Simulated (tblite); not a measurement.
Run report: C2H2ClGa (charge +1), energy and gradient calculation

The run: energy and gradient calculation of C2H2ClGa, charge +1, multiplicity 2. Method and program: GFN1-xTB, R-SCC (tblite 0.8.0).

The geometry is that of the parent species in another charge or spin state. The geometry comes from this level: PBE0-D4/def2-TZVP.

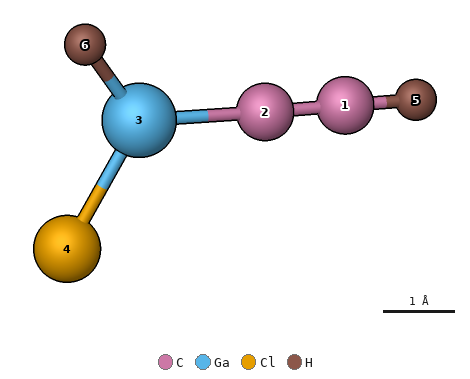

Fig. 1: The input geometry (ball-and-stick view, seen at a tilt; atoms are numbered from 1 in the order of the input). Sticks mark near contacts. Bond lengths as drawn: Cl–Ga 2.14 Å, C–C 1.21 Å, C–Ga 1.90 Å, C–H 1.07 Å and Ga–H 1.55 Å.

### The input (script.py)
```python
import json
import numpy as np
from tblite.interface import Calculator

symbols = ["C", "C", "Ga", "Cl", "H", "H"]
numbers = np.array([6, 6, 31, 17, 1, 1])
positions = np.array([
    [0.577800, 1.057900, -1.454500],
    [0.247000, 0.412500, -0.488700],
    [-0.252900, -0.587200, 1.048000],
    [-1.745400, -2.085600, 0.724100],
    [0.867100, 1.625700, -2.309900],
    [0.306500, -0.423300, 2.481100],
]) / 0.529177210903  # angstrom to bohr

xtb = Calculator("GFN1-xTB", numbers, positions, charge=1, uhf=1)
xtb.set("accuracy", 0.1)
sp = xtb.singlepoint()

print(f"E(total): {sp.get('energy'):.8f} Eh")
eps = np.atleast_2d(sp.get("orbital-energies")) * 27.211386
occ = np.atleast_2d(sp.get("orbital-occupations"))
filled = occ.sum(axis=0) if eps.shape[0] == 1 else occ[0]
homo = np.nonzero(filled > 0.5)[0].max()
print(f"HOMO {eps[0, homo]:.4f} eV")
if homo + 1 < eps.shape[1]:
    print(f"LUMO {eps[0, homo + 1]:.4f} eV, gap {eps[0, homo + 1] - eps[0, homo]:.4f} eV")
mu = sp.get("dipole") * 2.541746
print(f"|mu|: {np.linalg.norm(mu):.4f} D, components " + " ".join(f"{c:.4f}" for c in mu))
q = sp.get("charges")
g = sp.get("gradient")
print("atom     charge      dE/dx        dE/dy        dE/dz   (Eh/bohr)")
for i, s in enumerate(symbols):
    print(f"{s:<2}{i + 1:<3} {q[i]:9.4f} {g[i, 0]:12.7f} {g[i, 1]:12.7f} {g[i, 2]:12.7f}")
print(f"gradient norm {np.linalg.norm(g):.6f} Eh/bohr")
out = {k: np.asarray(sp.get(k)).tolist() for k in ("energy", "gradient", "charges", "dipole", "orbital-energies", "orbital-occupations")}
out.update(symbols=symbols, positions=(positions * 0.529177210903).tolist())
json.dump(out, open("results.json", "w"))
```

Hardware: 1 thread of Intel Xeon @ 2.70GHz, 189 GiB of memory available, shared host.

Launched with:
```bash
python script.py
```

### What the program printed
```
------------------------------------------------------------
  cycle        total energy    energy error   density error
------------------------------------------------------------
      1     -10.21333766326  -1.0363761E+01   5.6027411E-01
      2     -10.20820534690   5.1323164E-03   2.8791270E-01
      3     -10.23788997579  -2.9684629E-02   2.9173778E-01
      4     -10.28939046010  -5.1500484E-02   1.3605019E-01
      5     -10.30788210353  -1.8491643E-02   6.7337980E-02
      6     -10.24076173882   6.7120365E-02   1.6910162E-01
      7     -10.31238889488  -7.1627156E-02   2.3000087E-02
      8     -10.30803969525   4.3491996E-03   5.0781830E-02
      9     -10.31137695932  -3.3372641E-03   3.0876544E-02
     10     -10.31257041545  -1.1934561E-03   1.9379995E-02
     11     -10.31257808677  -7.6713255E-06   1.9284301E-02
     12     -10.31325100495  -6.7291818E-04   7.3499381E-03
     13     -10.31336544746  -1.1444251E-04   4.8141431E-04
     14     -10.31336516531   2.8214977E-07   5.5305677E-04
     15     -10.31336577105  -6.0573998E-07   9.0654189E-05
     16     -10.31336577273  -1.6835777E-09   8.5078107E-05
     17     -10.31336578602  -1.3285375E-08   3.7517065E-05
     18     -10.31336578907  -3.0522980E-09   3.6823391E-06
     19     -10.31336578909  -2.3264946E-11   1.4848004E-06
------------------------------------------------------------

 total:                                   0.006 sec
E(total): -10.31336579 Eh
HOMO -17.7267 eV
LUMO -11.6998 eV, gap 6.0269 eV
|mu|: 3.7441 D, components -0.6369 -1.6748 3.2875
atom     charge      dE/dx        dE/dy        dE/dz   (Eh/bohr)
C 1      0.0735   -0.0028128   -0.0052338    0.0073728
C 2     -0.0328   -0.0036028   -0.0055746    0.0056873
Ga3      0.5618    0.0084612    0.0139433   -0.0161471
Cl4      0.1848   -0.0028229   -0.0026042   -0.0013818
H 5      0.1374    0.0002199    0.0002202    0.0000363
H 6      0.0754    0.0005574   -0.0007510    0.0044326
gradient norm 0.027020 Eh/bohr
```

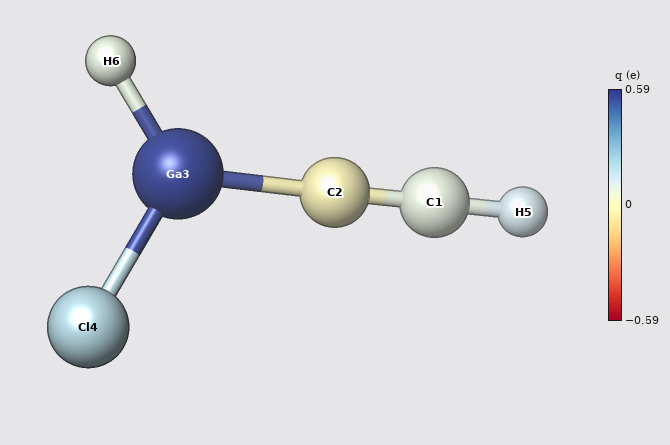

Fig. 2: Mulliken charges, as the colour of each atom (ball-and-stick view, seen at an oblique angle; atoms are numbered from 1 in the order of the input). By element: C −0.03 to +0.07, Ga +0.56, Cl +0.18 and H +0.08 to +0.14 e.

### Results in brief

```json
{"quantity": "outcome", "value": "converged"}
{"quantity": "total energy", "value": "−10.313366 hartree"}
{"quantity": "basis functions", "value": "30"}
{"quantity": "largest force", "value": "1.180 eV/Å"}
{"quantity": "peak memory", "value": "0.067 GiB"}
```

### Notes

The record of the run, not the program, notes: no spin polarisation.

Timing: the tblite run behind this (6 atoms in its input) needed 0.16 s of wall time on one thread of Intel Xeon at 2.7 GHz. The machine was shared, so the time is rough.
